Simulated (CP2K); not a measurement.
**C4H12Ge (SMILES CC(C)C[GeH3]) at PM3**

Aim: the vertical singlet–triplet gap of C4H12Ge at PM3, from 2 runs. 

The calculation is run with CP2K 2026.2.

7 further runs of the same task are left out: 4 that didn't finish, 3 set aside as unsound or not needed.

## (1) The structure to begin with

The species is C4H12Ge (17 atoms), meant as a singlet with charge 0. As SMILES, `CC(C)C[GeH3]`. The shape is that of a PBE0-D4/def2-TZVP optimisation. This is one conformer, not always the lowest.

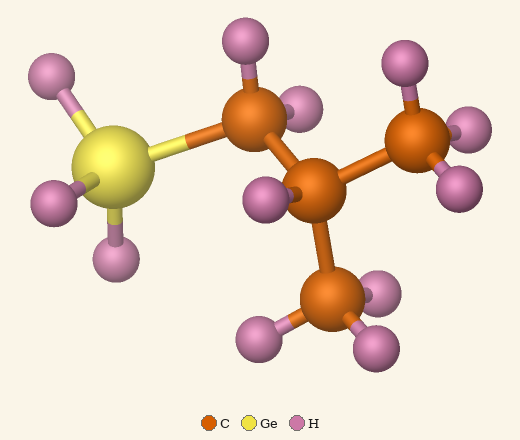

The structure, seen from a chosen angle (carbon orange, germanium yellow, hydrogen pink).

## (2) The energy at PM3

The input, molecule.xyz:

```xyz
17

C     -1.065300     0.017030     1.152400
C      0.340480    -0.122320     0.586260
C      1.025400    -1.359130     1.152850
C      0.339950    -0.164700    -0.940670
Ge    -0.357840     1.442150    -1.825170
H     -1.552680     0.937300     0.820530
H     -1.049160     0.026690     2.244940
H     -1.693240    -0.822160     0.835830
H      0.919680     0.755880     0.900570
H      0.479460    -2.264940     0.870230
H      2.047150    -1.455690     0.777150
H      1.069230    -1.323890     2.244770
H      1.359330    -0.310640    -1.311300
H     -0.243350    -1.023440    -1.291830
H      0.040890     1.437230    -3.312590
H     -1.892890     1.528870    -1.742710
H      0.232900     2.701760    -1.161270
```

The input, mol.inp:

```
&GLOBAL
   PROJECT mol
   RUN_TYPE ENERGY
   PRINT_LEVEL MEDIUM
&END GLOBAL

&FORCE_EVAL
   METHOD QUICKSTEP
   &DFT
      &QS
         METHOD PM3
         EPS_DEFAULT 1.0E-10
         &SE
            &COULOMB
               CUTOFF [angstrom] 50
               RC_RANGE [angstrom] 0
            &END COULOMB
            &EXCHANGE
               CUTOFF [angstrom] 50
               RC_RANGE [angstrom] 0
            &END EXCHANGE
         &END SE
      &END QS
      &POISSON
         PERIODIC NONE
         POISSON_SOLVER ANALYTIC
      &END POISSON
      &SCF
         SCF_GUESS ATOMIC
         EPS_SCF 1.0E-06
         MAX_SCF 150
         &DIAGONALIZATION
            ALGORITHM STANDARD
         &END DIAGONALIZATION
         &MIXING
            METHOD DIRECT_P_MIXING
            ALPHA 0.4
         &END MIXING
      &END SCF
      &PRINT
         &MOMENTS
            PERIODIC F
            REFERENCE COM
            MAX_MOMENT 1
         &END MOMENTS
         &MO ON
            ENERGIES T
            OCCUPATION_NUMBERS T
            NDIGITS 6
            &EACH
               QS_SCF 0
            &END EACH
            ADD_LAST NUMERIC
         &END MO
         &HIRSHFELD OFF
         &END HIRSHFELD
      &END PRINT
   &END DFT
   &SUBSYS
      &CELL
         ABC 13.9 15 15.6
         PERIODIC NONE
      &END CELL
      &TOPOLOGY
         COORD_FILE_NAME molecule.xyz
         COORD_FILE_FORMAT XYZ
         &CENTER_COORDINATES
         &END CENTER_COORDINATES
      &END TOPOLOGY
   &END SUBSYS
&END FORCE_EVAL
```

On the command line:

```sh
$ OMP_NUM_THREADS=1 cp2k.psmp mol.inp > mol.out
```

The log of the run:

```text
CP2K| version string:                                       CP2K version 2026.2
[...]
 GLOBAL| Method name                                                        CP2K
[...]
 GLOBAL| Run type                                                         ENERGY
[...]
                             - Atoms:                                         17
[...]
                             - Spherical basis functions:                     32
[...]
 Number of electrons:                                                         32
[...]
     1 P_Mix/Diag. 0.40E+00    0.0     0.84815278       -18.3833743670 -1.84E+01
[...]
    17 DIIS/Diag.  0.10E-06    0.0     0.00000019       -27.4260468247 -8.38E-13
  *** SCF run converged in    17 steps ***
  Core-core repulsion energy [eV]:                           2447.62860707973914
  Core Hamiltonian energy [eV]:                             -1080.66530036908398
  Two-electron integral energy [eV]:                        -4226.52798904837346
  Electronic energy [eV]:                                   -3193.92929489327071
  Total energy [eV]:                                         -746.30068781353145
  Atomic reference energy [eV]:                               746.45044892815065
  Heat of formation [kcal/mol]:                                 3.45357362065972
[...]
 SE_DIPOLE| Moment [Debye]         -0.09645249       0.20244459      -0.14650817
 SE_DIPOLE| Derivative [a.u.]       0.00000000       0.00000000       0.00000000
 ENERGY| Total FORCE_EVAL ( QS ) energy [hartree]            -27.426046824653433
[...]
```

Wall time 1.7 s (1 thread of Intel Xeon at 2.70GHz, shared host); peak memory 0.19 GiB.

## (3) The triplet, same level

molecule.xyz is that of step 2.

The input, gas.inp:

```
&GLOBAL
    PROJECT_NAME gas
    RUN_TYPE ENERGY
    PRINT_LEVEL MEDIUM
&END
&FORCE_EVAL
    METHOD QS
    &DFT
        MULTIPLICITY 3
        UNRESTRICTED_KOHN_SHAM T
        &QS
            METHOD PM3
            EPS_DEFAULT 1.0E-10
            &SE
                &COULOMB
                    CUTOFF [angstrom] 50
                    RC_RANGE [angstrom] 0
                &END
                &EXCHANGE
                    CUTOFF [angstrom] 50
                    RC_RANGE [angstrom] 0
                &END
            &END
        &END
        &POISSON
            PERIODIC NONE
            POISSON_SOLVER ANALYTIC
        &END
        # SCF settings
        &SCF
            SCF_GUESS ATOMIC
            EPS_SCF 1.0E-06
            MAX_SCF 150
            &DIAGONALIZATION
                ALGORITHM STANDARD
            &END
            &MIXING
                METHOD DIRECT_P_MIXING
                ALPHA 0.4
            &END
        &END
        # extra output
        &PRINT
            &MOMENTS
                PERIODIC F
                REFERENCE COM
                MAX_MOMENT 1
            &END
            &MO ON
                ENERGIES T
                OCCUPATION_NUMBERS T
                NDIGITS 6
                &EACH
                    QS_SCF 0
                &END
                ADD_LAST NUMERIC
            &END
            &HIRSHFELD OFF
            &END
        &END
    &END
    # atoms, cell and kinds
    &SUBSYS
        &CELL
            ABC 13.9 15 15.6
            PERIODIC NONE
        &END
        &TOPOLOGY
            COORD_FILE_NAME molecule.xyz
            COORD_FILE_FORMAT XYZ
            &CENTER_COORDINATES
            &END
        &END
    &END
&END
```

On the command line:

```sh
$ OMP_NUM_THREADS=1 cp2k.psmp -i gas.inp > gas.out 2>&1
```

The log of the run:

```text
CP2K| version string:                                       CP2K version 2026.2
[...]
 GLOBAL| Method name                                                        CP2K
[...]
 GLOBAL| Run type                                                         ENERGY
[...]
                             - Atoms:                                         17
[...]
                             - Spherical basis functions:                     32
[...]
 Number of electrons:                                                         17
[...]
     1 P_Mix/Diag. 0.40E+00    0.0     0.43443611       -18.3833743670 -1.84E+01
[...]
    35 DIIS/Diag.  0.13E-06    0.0     0.00000069       -27.2918853708 -2.88E-12
  *** SCF run converged in    35 steps ***
  Core-core repulsion energy [eV]:                           2447.62860707973914
  Core Hamiltonian energy [eV]:                             -1076.32826679143477
  Two-electron integral energy [eV]:                        -4227.90061856233569
  Electronic energy [eV]:                                   -3190.27857607260285
  Total energy [eV]:                                         -742.64996899286371
  Atomic reference energy [eV]:                               746.45044892815065
  Heat of formation [kcal/mol]:                                87.64115627565035
[...]
 SE_DIPOLE| Moment [Debye]         -0.73229273       1.65050226      -1.12848567
 SE_DIPOLE| Derivative [a.u.]       0.00000000       0.00000000       0.00000000
 ENERGY| Total FORCE_EVAL ( QS ) energy [hartree]            -27.291885370759267
[...]
```

Run time: 1.3 s. Hardware: 1 thread of Intel Xeon at 2.70GHz, shared host; peak memory 0.19 GiB.

## (4) Summary of results

Level: PM3.

```
                                        quantity          value
                           singlet: total energy   -27.42605 Eh
                          singlet: dipole moment         0.27 D
                            singlet: HOMO energy      -11.03 eV
                      singlet: heat of formation   3.5 kcal/mol
                           triplet: total energy   -27.29189 Eh
                          triplet: dipole moment         2.13 D
     triplet: HOMO energy (highest over α and β)       -7.65 eV
                      triplet: heat of formation  87.6 kcal/mol
vertical energy of the triplet above the singlet       3.651 eV
```

At this shape the triplet lies 3.65 eV (352 kJ/mol) above the singlet.
